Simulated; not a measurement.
## KYSe₂: geometry relaxation (part 1 of 2)

The run: geometry relaxation of KYSe₂ (R-3m, 4 atoms in the cell). Method and program: DFT PBE, scalar-relativistic, plane waves, PAW, no spin polarisation.

The structure was built on a prototype by a generator; it need not be a known phase.

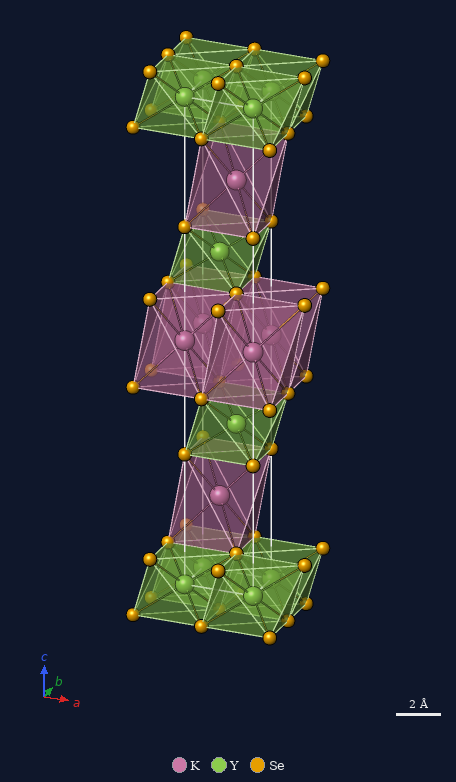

The starting structure (polyhedral view of the cell 3 times as large as that of the calculation, set on its symmetry axes, seen slightly off an axis; polyhedra are completed across the faces of the cell). An atom can appear more than once, as a periodic image.

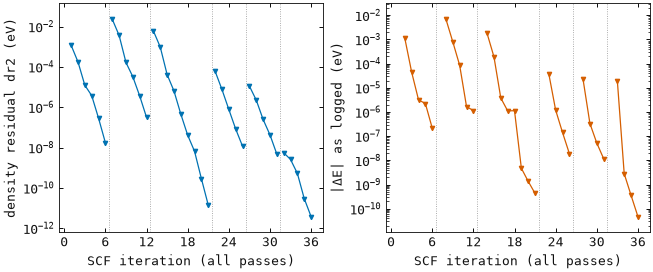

Convergence of the self-consistent field: density residual dr2 and size of the energy change against the SCF iteration. The dotted lines part the SCF passes of the relaxation: geometry steps, rejected trials and re-solves on a re-selected basis. The 6 passes take 5 to 9 iterations each, 36 in all.

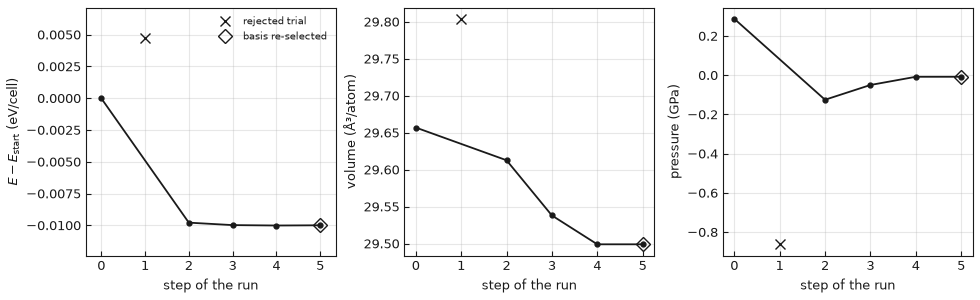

Progress of the relaxation, step by step (the first geometry is step 0 here and step 1 in the log).

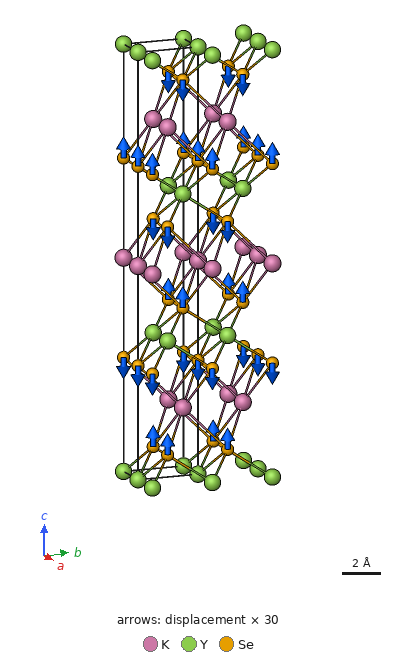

The starting structure with the displacements (without the part carried along by the change of the cell) as blue arrows, magnified 30 times (ball-and-stick view of the cell 3 times as large as that of the calculation, set on its symmetry axes, repeated 2 × 2 × 1, seen slightly off an axis). The largest moves relative to the cell, 0.040 Å, are those of Se3 and Se4. K and Y stay in place. Cell: a = b 4.226 → 4.213 Å (−0.3 %), c 23.012 → 23.026 Å (+0.1 %). Volume −0.5 %. Among the contacts that change: K1–Se3 3.354 → 3.323 Å, Y2–Se3 2.882 → 2.897 Å. The space group stays R-3m (No. 166). After 4 geometry steps the energy has fallen by 10.0 meV per cell of the calculation. Largest force component: 0.26 eV/Å at the start, 0.0014 eV/Å at the end. Pressure: 0.29 GPa at the start and −0.01 GPa at the end. The line search rejected the trial step at point 1 (counted from 0) and went back. A last SCF at the same geometry on a re-selected plane-wave basis shifts the energy by +0.0 meV per cell of the calculation. (Atoms are counted from 1 in the order of the input.)

The input that produced these results follows, with the program's output.

### The input
```yaml
crystal:
  lattice:
    - [2.1129111153, 1.2198898012, 7.6706736307]
    - [-2.1129111153, 1.2198898012, 7.6706736307]
    - [0.0, -2.4397796023, 7.6706736307]
  atoms:
    - { symbol: K, position: [0.5, 0.5, 0.5] }
    - { symbol: "Y", position: [0.0, 0.0, 0.0] }
    - { symbol: Se, position: [0.2667, 0.2667, 0.2667] }
    - { symbol: Se, position: [0.7333, 0.7333, 0.7333] }
basis:
  ecutwfc: 420
  ecutrho_ratio: 4
kpoints:
  mp_grid: { grid: [10, 10, 10] }
hamiltonian:
  xc: pbe
scf:
  occupations: { method: gaussian, width: 0.05 }
output:
  forces: true
  stress: true
  eigenvalues: true
relax:
  f_tol: 0.01
  max_steps: 60
  cell: { stress_tol: 0.04 }
```

Run as:
```bash
dft run input.yaml --threads 2 --pin off --max-ram 2662MiB --backend cpu --events-out ev --progress --plain --runs-dir out
```

### Output
```
basis.fft_grid_basis auto: the FFT boxes are laid along the combinations [[1, 0, -1], [0, 1, -1], [0, 0, 1]] of the cell's own vectors, 4.226, 4.226 and 8.049 Å long. The dense box has 30×30×54 points. Along the cell's own vectors, as sized, it would have 54×54×54, 3.24 times as many. Of the 12 symmetry operations that the crystal satisfies within crystal.symmetry.tolerance (time reversal apart; of a slab, those that keep its plane) the dense box along the cell's own vectors carries 12, and the one as laid loses 8 of those. basis.fft_grid_basis: typed keeps the cell's own vectors: state it where this run's energies or levels are differenced outside the engine with another run's, or held beside a run that keeps those vectors.
Engine: dft, aarch64-unknown-linux-gnu
Pseudopotentials: kind: paw
Pseudopotential: K, paw, valence charge 9, recommended cutoff 420 eV (normal), K.paw
Pseudopotential: Y, paw, valence charge 11, recommended cutoff 420 eV (normal), Y.paw
Pseudopotential: Se, paw, valence charge 16, recommended cutoff 420 eV (normal), Se.paw
Functional definition: PBE
  parameter kappa = 0.804
  parameter beta = 0.06672455060314922
  exchange = pbe_x(kappa = kappa, mu = beta*pi^2/3)
  correlation = pbe_c(beta = beta)
Crystal: 4 atoms, lattice volume = 118.628 Å³
Basis set: ecut = 420 eV, 2299 PW (Γ), FFT grids on a1−a3, a2−a3, a3, exchange–correlation on 60×60×108 points (8 copies of the dense FFT grid, shifted against one another)
Bands: 32, of which v1, the nominal top of the filled ones, is band 26 counted from 1 (25 counted from 0)
Symmetry: 12 space group operations
Space group: R-3m (ITA 166), of the structure as read, at distance tolerance 4.9e-5 Å
k-points: 116 of 1000
Non-local potential: K, projectors of the file, l = 0: 3, l = 1: 2, l = 2: 2
Non-local potential: Y, projectors of the file, l = 0: 3, l = 1: 2, l = 2: 2, l = 3: 1
Non-local potential: Se, projectors of the file, l = 0: 2, l = 1: 2, l = 2: 3, l = 3: 1
PAW form: soft (Blöchl's): semilocal exchange-correlation on the pseudo side does not see the compensation charge
PAW one-centre angular grid: K, 110 points (default); XC on 64 Gauss nodes
PAW one-centre angular grid: Y, 590 points (default); XC on 64 Gauss nodes
PAW one-centre angular grid: Se, 590 points (default); XC on 64 Gauss nodes
Initial density: superposition of atomic densities (neutral atoms: chi_scale 0, normalization atom), corrected by the library's trained network
Initial wavefunctions: pseudopotential atomic-orbital guess
Functional: x = pbe(κ = 0.804, μ = 0.2195149727645171), c = pbe(β = 0.06672455060314922)
SCF iter   1: F=—  HF=-16331.733697 eV  |F-HF|=—  |Δ(HF+E_count)|=         —  Δρ=8.20e-4  dr2=1.18e-3  ethr=1.77e-3  ⟨swp⟩=6.6  Hψ=15827  notcnv=0  defer=2
preconditioner: auto → Resta (q_TF=auto, 2.378 Å⁻¹)  ε∞=3.2  [insulator: Δε(μ)=2.011 eV  Ē_g=10.723 eV  σ=0.050 eV  W_gap=1.00  n_scr=28 (ndim 8)  ℏωp=16.0 eV  f_vac=0.081  D(μ)=0.00/eV (n_scr^D=0)  ε∞_Penn≈3.2]
SCF iter   2: F=—  HF=-16331.732581 eV  |F-HF|=—  |Δ(HF+E_count)|=   1.12e-3  Δρ=3.31e-4  dr2=1.76e-4  ethr=2.27e-6  ⟨swp⟩=2.0  Hψ=7662  notcnv=0  defer=15
SCF iter   3: F=—  HF=-16331.732625 eV  |F-HF|=—  |Δ(HF+E_count)|=   4.43e-5  Δρ=1.13e-4  dr2=1.23e-5  ethr=3.38e-7  ⟨swp⟩=3.0  Hψ=6228  notcnv=0  defer=15
SCF iter   4: F=—  HF=-16331.732622 eV  |F-HF|=—  |Δ(HF+E_count)|=   3.19e-6  Δρ=5.08e-5  dr2=3.76e-6  ethr=2.37e-8  ⟨swp⟩=2.0  Hψ=6543  notcnv=0  defer=15
SCF iter   5: F=—  HF=-16331.732624 eV  |F-HF|=—  |Δ(HF+E_count)|=   2.24e-6  Δρ=1.34e-5  dr2=2.85e-7  ethr=7.23e-9  ⟨swp⟩=3.0  Hψ=6470  notcnv=0  defer=15
SCF iter   6: F=-16331.732624 eV  HF=-16331.732624 eV  |F-HF|=1.67e-8  |Δ(HF+E_count)|=   2.16e-7  Δρ=3.72e-6  dr2=1.72e-8  ethr=1.92e-10  ⟨swp⟩=7.9  Hψ=16123  notcnv=0
SCF 1 converged in 6 iterations: F = -16331.732624 eV  dr2 = 1.72e-8
  greatest PAW one-centre occupation: 1.000 electrons in one spin orbital (limit 2), on the Se atom at site 3 (counted from 0), in its partial waves of l = 2
relax step   1: F+E_penalty+E_count = -16331.73262434 eV  Δ(F+E_penalty+E_count) = +0.000e0 eV  max|allowed force component| = 2.592e-1 eV/Å  Δτ_max = 0.0000 Å  P = +0.288 GPa  Ω = 118.628 Å³  (6 SCF iters, dr2 threshold 1.00e-7 eV, accepted)
Crystal: 4 atoms, lattice volume = 119.216 Å³
Basis set: ecut = 420 eV, 2317 PW (Γ), FFT grids on a1−a3, a2−a3, a3, exchange–correlation on 60×60×108 points (8 copies of the dense FFT grid, shifted against one another)
Initial density: handed on by an earlier stage of this run
Initial wavefunctions: those handed on with the density
iter 1 solved again at ethr=4.54e-5 eV; its pass at ethr=3.10e-3 eV (dr2=2.36e-2 eV) is discarded
SCF iter   1: F=—  HF=-16331.735449 eV  |F-HF|=—  |Δ(HF+E_count)|=         —  Δρ=5.25e-3  dr2=2.30e-2  ethr=4.54e-5  ⟨swp⟩=2.0  Hψ=18611  notcnv=0
preconditioner: auto → Resta (q_TF=auto, 2.376 Å⁻¹)  ε∞=3.2  [insulator: Δε(μ)=1.915 eV  Ē_g=10.648 eV  σ=0.050 eV  W_gap=1.00  n_scr=28 (ndim 8)  ℏωp=16.0 eV  f_vac=0.074  D(μ)=0.00/eV (n_scr^D=0)  ε∞_Penn≈3.2]
SCF iter   2: F=—  HF=-16331.728561 eV  |F-HF|=—  |Δ(HF+E_count)|=   6.89e-3  Δρ=2.32e-3  dr2=3.63e-3  ethr=4.43e-5  ⟨swp⟩=2.0  Hψ=5212  notcnv=0
SCF iter   3: F=—  HF=-16331.727762 eV  |F-HF|=—  |Δ(HF+E_count)|=   7.98e-4  Δρ=4.59e-4  dr2=1.65e-4  ethr=6.99e-6  ⟨swp⟩=2.0  Hψ=7354  notcnv=0
SCF iter   4: F=—  HF=-16331.727848 eV  |F-HF|=—  |Δ(HF+E_count)|=   8.55e-5  Δρ=1.56e-4  dr2=3.23e-5  ethr=3.17e-7  ⟨swp⟩=2.0  Hψ=6728  notcnv=0
SCF iter   5: F=—  HF=-16331.727849 eV  |F-HF|=—  |Δ(HF+E_count)|=   1.69e-6  Δρ=5.27e-5  dr2=3.63e-6  ethr=6.20e-8  ⟨swp⟩=2.0  Hψ=6728  notcnv=0
SCF iter   6: F=-16331.727851 eV  HF=-16331.727851 eV  |F-HF|=1.48e-7  |Δ(HF+E_count)|=   1.14e-6  Δρ=1.27e-5  dr2=3.13e-7  ethr=7.69e-10  ⟨swp⟩=3.8  Hψ=15380  notcnv=0
SCF 2 converged in 6 iterations: F = -16331.727851 eV  dr2 = 3.13e-7
relax step   2: F+E_penalty+E_count = -16331.72785078 eV  Δ(F+E_penalty+E_count) = +4.774e-3 eV  max|allowed force component| = 2.941e-1 eV/Å  Δτ_max = 0.0718 Å  P = -0.862 GPa  Ω = 119.216 Å³  energy of the carried Pulay correction = -1.575e-5 eV  (6 SCF iters, dr2 threshold 4.00e-7 eV, rejected (line search))
Crystal: 4 atoms, lattice volume = 118.451 Å³
Basis set: ecut = 420 eV, 2305 PW (Γ), FFT grids on a1−a3, a2−a3, a3, exchange–correlation on 60×60×108 points (8 copies of the dense FFT grid, shifted against one another)
iter 1 solved again at ethr=1.18e-5 eV; its pass at ethr=3.10e-3 eV (dr2=6.13e-3 eV) is discarded
SCF iter   1: F=—  HF=-16331.744371 eV  |F-HF|=—  |Δ(HF+E_count)|=         —  Δρ=2.69e-3  dr2=6.05e-3  ethr=1.18e-5  ⟨swp⟩=2.1  Hψ=18680  notcnv=0
preconditioner: auto → Resta (q_TF=auto, 2.378 Å⁻¹)  ε∞=3.2  [insulator: Δε(μ)=1.947 eV  Ē_g=10.689 eV  σ=0.050 eV  W_gap=1.00  n_scr=28 (ndim 8)  ℏωp=16.0 eV  f_vac=0.077  D(μ)=0.00/eV (n_scr^D=0)  ε∞_Penn≈3.2]
SCF iter   2: F=—  HF=-16331.742595 eV  |F-HF|=—  |Δ(HF+E_count)|=   1.78e-3  Δρ=1.19e-3  dr2=9.61e-4  ethr=1.16e-5  ⟨swp⟩=2.0  Hψ=4658  notcnv=0
SCF iter   3: F=—  HF=-16331.742402 eV  |F-HF|=—  |Δ(HF+E_count)|=   1.93e-4  Δρ=2.26e-4  dr2=4.18e-5  ethr=1.85e-6  ⟨swp⟩=2.0  Hψ=6330  notcnv=0
SCF iter   4: F=—  HF=-16331.742405 eV  |F-HF|=—  |Δ(HF+E_count)|=   3.79e-6  Δρ=6.25e-5  dr2=6.39e-6  ethr=8.04e-8  ⟨swp⟩=2.0  Hψ=6264  notcnv=0
SCF iter   5: F=—  HF=-16331.742407 eV  |F-HF|=—  |Δ(HF+E_count)|=   1.12e-6  Δρ=1.36e-5  dr2=4.54e-7  ethr=1.23e-8  ⟨swp⟩=2.0  Hψ=4416  notcnv=0
SCF iter   6: F=—  HF=-16331.742408 eV  |F-HF|=—  |Δ(HF+E_count)|=   1.13e-6  Δρ=5.81e-6  dr2=4.11e-8  ethr=8.73e-10  ⟨swp⟩=2.0  Hψ=6728  notcnv=0
SCF iter   7: F=—  HF=-16331.742408 eV  |F-HF|=—  |Δ(HF+E_count)|=   4.71e-9  Δρ=2.26e-6  dr2=6.54e-9  ethr=7.91e-11  ⟨swp⟩=2.0  Hψ=6728  notcnv=0
SCF iter   8: F=—  HF=-16331.742408 eV  |F-HF|=—  |Δ(HF+E_count)|=   1.35e-9  Δρ=4.22e-7  dr2=2.87e-10  ethr=1.26e-11  ⟨swp⟩=2.0  Hψ=6728  notcnv=0
SCF iter   9: F=-16331.742408 eV  HF=-16331.742408 eV  |F-HF|=2.55e-11  |Δ(HF+E_count)|=  4.29e-10  Δρ=9.86e-8  dr2=1.41e-11  ethr=1.00e-12  ⟨swp⟩=4.0  Hψ=17959  notcnv=0
SCF 3 converged in 9 iterations: F = -16331.742408 eV  dr2 = 1.41e-11
relax step   3: F+E_penalty+E_count = -16331.74240774 eV  Δ(F+E_penalty+E_count) = -9.783e-3 eV  max|allowed force component| = 7.426e-3 eV/Å  Δτ_max = 0.0355 Å  P = -0.125 GPa  Ω = 118.451 Å³  energy of the carried Pulay correction = +4.752e-6 eV  (9 SCF iters, accepted)
Crystal: 4 atoms, lattice volume = 118.152 Å³
iter 1 solved again at ethr=1.16e-7 eV; its pass at ethr=3.10e-3 eV (dr2=6.03e-5 eV) is discarded
```

The PBE cell relaxation behind this (4 atoms in its input) took 80 s (wall time) on 2 threads of Arm Neoverse V2, with a peak memory of 0.63 GiB. The host was shared, so the time is rough. The program was a development build.
